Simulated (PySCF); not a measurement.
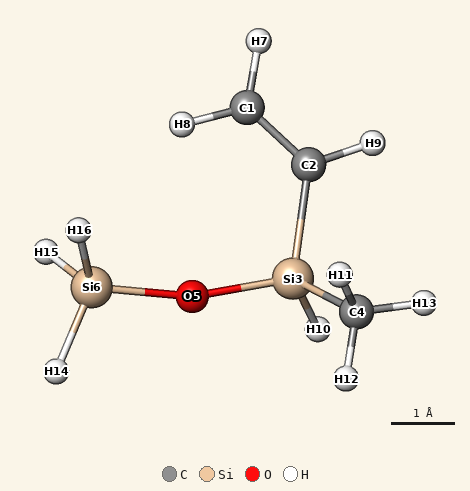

Figure 1. The input geometry of the first run (ball-and-stick view, seen at a tilt; atoms are numbered from 1 in the order of the input). Bond lengths as drawn: C–C 1.34 Å, C–H 1.10 Å, C–Si 1.87 Å, H–Si 1.49 to 1.50 Å and O–Si 1.64 to 1.66 Å.

## C3H10OSi2: one change and its effect

System: C3H10OSi2, SMILES C=C[Si@@H](C)O[SiH3].
Method of the first run: TDDFT PBE0/6-31G*, vertical, gas phase, core orbitals frozen in the response (PySCF 2.14.0).

The geometry comes from this level: PBE0-D3(BJ)/def2-SVP. Text and figures count atoms from 1; the logs count them from 0 in places.

## The input, the first run
```
{"job": {"kind": "uv", "xc": "PBE0", "basis": "6-31G*"}, "charge": 0, "multiplicity": 1}
C      1.895348     1.212018    -0.276737
C      1.811573    -0.077561     0.067555
Si     0.243169    -1.089332    -0.019069
C     -0.217647    -1.748086     1.667510
O     -0.988719    -0.146070    -0.598738
Si    -1.934236     1.108174    -1.084043
H      2.831387     1.777656    -0.208652
H      1.027393     1.769412    -0.647639
H      2.725814    -0.571923     0.425789
H      0.436869    -2.229852    -0.966952
H     -0.351870    -0.923743     2.384611
H     -1.154684    -2.323880     1.618803
H      0.571316    -2.413444     2.053240
H     -3.331993     0.627474    -1.289845
H     -1.422529     1.680575    -2.366394
H     -1.940491     2.187639    -0.049195
```

The first line tells a small driver script what to run in PySCF; the rest is the geometry in Å.

Hardware: 1 CPU thread, shared host.

## Output (the first run)
```
coarse grid: 13792 points
cycle   1  E = -774.0255823970  dE =  3.129e-01  |g| = 7.807e-01  |ddm| = 3.448e+00
cycle   2  E = -773.8443527092  dE =  1.812e-01  |g| = 1.228e+00  |ddm| = 1.582e+00
cycle   3  E = -774.1473822866  dE = -3.030e-01  |g| = 1.358e-01  |ddm| = 1.080e+00
cycle   4  E = -774.1514199203  dE = -4.038e-03  |g| = 3.562e-02  |ddm| = 1.413e-01
cycle   5  E = -774.1517484643  dE = -3.285e-04  |g| = 6.741e-03  |ddm| = 3.613e-02
cycle   6  E = -774.1517595823  dE = -1.112e-05  |g| = 2.845e-03  |ddm| = 8.574e-03
cycle   7  E = -774.1517616962  dE = -2.114e-06  |g| = 6.882e-04  |ddm| = 2.806e-03
final grid: 122408 points
cycle   8  E = -774.0841018376  dE = -1.268e-05  |g| = 7.977e-03  |ddm| = 1.637e-02
cycle   9  E = -774.0840920433  dE =  9.794e-06  |g| = 1.056e-02  |ddm| = 1.511e-02
cycle  10  E = -774.0841174709  dE = -2.543e-05  |g| = 1.380e-03  |ddm| = 8.570e-03
cycle  11  E = -774.0841178814  dE = -4.106e-07  |g| = 7.194e-05  |ddm| = 1.119e-03
cycle  12  E = -774.0841178824  dE = -9.568e-10  |g| = 4.496e-05  |ddm| = 1.164e-04
cycle  13  E = -774.0841178828  dE = -4.493e-10  |g| = 2.039e-05  |ddm| = 5.060e-05
converged SCF energy = -774.0841178828

Static polarisability (au): isotropic 74.495, principal 58.570 77.528 87.386

Singlet excitations
state   eV       nm        f      main configurations
  1   6.6421    186.7   0.00701   H-1->L 0.91
  2   7.0657    175.5   0.14281   H->L 0.48, H-2->L 0.35, H->L+1 0.13
  3   7.1126    174.3   0.02637   H->L+1 0.76
  4   7.3423    168.9   0.01488   H-1->L+1 0.91
  5   7.4713    165.9   0.00375   H-2->L+1 0.88
  6   7.6406    162.3   0.18849   H-2->L 0.52, H->L 0.36
  7   8.0349    154.3   0.00082   H-3->L 0.86
  8   8.4397    146.9   0.00863   H->L+2 0.65, H-3->L+1 0.21
  9   8.4532    146.7   0.00516   H-3->L+1 0.60, H->L+2 0.21
 10   8.5573    144.9   0.00828   H-4->L 0.89

Triplet excitations (Tamm-Dancoff, eV): 4.2029 6.0562 6.9181 6.9728
```

The second run used a changed input.

## The two runs side by side

| quantity | the first run | the second run |
| --- | --- | --- |
| outcome | converged | converged |
| total energy (hartree) | −774.084118 | −774.235229 |
| HOMO (eV) | −7.58 | −7.84 |
| LUMO (eV) | 0.05 | −0.45 |
| dipole moment (D) | 0.95 | 0.94 |
| lowest excitation (eV) | 6.64 | 6.36 |
| SCF iterations | 13 | 14 |
| strongest computed line (eV) | 7.64 | 6.74 |
| basis functions | 112 | 258 |
| wall time (shared host) | 22 s | 78 s |

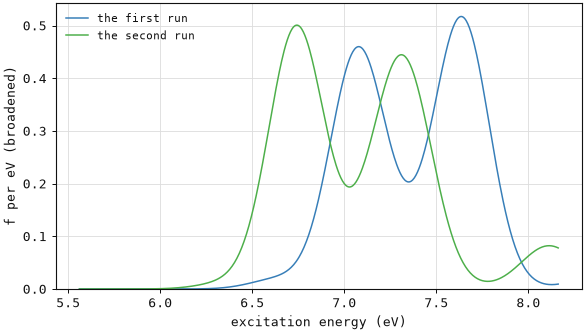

Figure 2. Absorption of the two runs from their computed states, each broadened by a Gaussian of 0.35 eV full width; the range ends where the shorter list of states ends.

What was changed in the input?

The change (lines with − go, lines with + come):
```diff
-"basis": "6-31G*"
+"basis": "def2-TZVP"
```

The total energy of the second run is 94.8 kcal/mol lower, which measures the change of settings and not a stability. The HOMO goes from −7.58 to −7.84 eV. The LUMO goes from 0.05 to −0.45 eV. The lowest excitation goes from 6.64 to 6.36 eV. The strongest computed line goes from 7.64 to 6.74 eV (the strongest in each run, whichever transition that is). The SCF takes 14 iterations against 13. The basis functions go from 112 to 258.

## Output (the second run)
```
coarse grid: 13792 points
cycle   1  E = -774.1110343821  dE =  2.858e-01  |g| = 8.380e-01  |ddm| = 2.870e+00
cycle   2  E = -773.8925618798  dE =  2.185e-01  |g| = 1.349e+00  |ddm| = 1.363e+00
cycle   3  E = -774.2381269328  dE = -3.456e-01  |g| = 1.529e-01  |ddm| = 9.958e-01
cycle   4  E = -774.2426250249  dE = -4.498e-03  |g| = 4.763e-02  |ddm| = 1.208e-01
cycle   5  E = -774.2431685379  dE = -5.435e-04  |g| = 8.143e-03  |ddm| = 3.505e-02
cycle   6  E = -774.2431807883  dE = -1.225e-05  |g| = 3.911e-03  |ddm| = 8.255e-03
cycle   7  E = -774.2431845451  dE = -3.757e-06  |g| = 1.046e-03  |ddm| = 2.762e-03
final grid: 122408 points
cycle   8  E = -774.2352124464  dE = -3.955e-05  |g| = 8.661e-03  |ddm| = 4.174e-02
cycle   9  E = -774.2351987926  dE =  1.365e-05  |g| = 1.189e-02  |ddm| = 1.214e-02
cycle  10  E = -774.2352285010  dE = -2.971e-05  |g| = 1.562e-03  |ddm| = 7.070e-03
cycle  11  E = -774.2352289829  dE = -4.819e-07  |g| = 1.830e-04  |ddm| = 1.027e-03
cycle  12  E = -774.2352289907  dE = -7.792e-09  |g| = 6.216e-05  |ddm| = 1.862e-04
cycle  13  E = -774.2352289914  dE = -6.794e-10  |g| = 3.459e-05  |ddm| = 5.428e-05
cycle  14  E = -774.2352289917  dE = -2.915e-10  |g| = 5.648e-06  |ddm| = 2.304e-05
converged SCF energy = -774.2352289917

Static polarisability (au): isotropic 88.912, principal 74.756 90.583 101.396

Singlet excitations
state   eV       nm        f      main configurations
  1   6.3610    194.9   0.00422   H-1->L 0.91
  2   6.7372    184.0   0.18244   H->L 0.67, H-2->L 0.27
  3   6.9476    178.5   0.00948   H->L+1 0.86
  4   7.1658    173.0   0.01942   H-1->L+1 0.86
  5   7.2821    170.3   0.07766   H-2->L+1 0.43, H-2->L 0.33, H->L 0.13
  6   7.3636    168.4   0.08177   H-2->L+1 0.46, H-2->L 0.30, H->L 0.11
  7   7.7174    160.7   0.00083   H-3->L 0.86
  8   8.0914    153.2   0.02062   H->L+2 0.81
  9   8.1445    152.2   0.00368   H-3->L+1 0.66, H-4->L 0.16
 10   8.1620    151.9   0.00696   H-4->L 0.70, H-3->L+1 0.14

Triplet excitations (Tamm-Dancoff, eV): 4.1680 5.7809 6.6799 6.7585
```
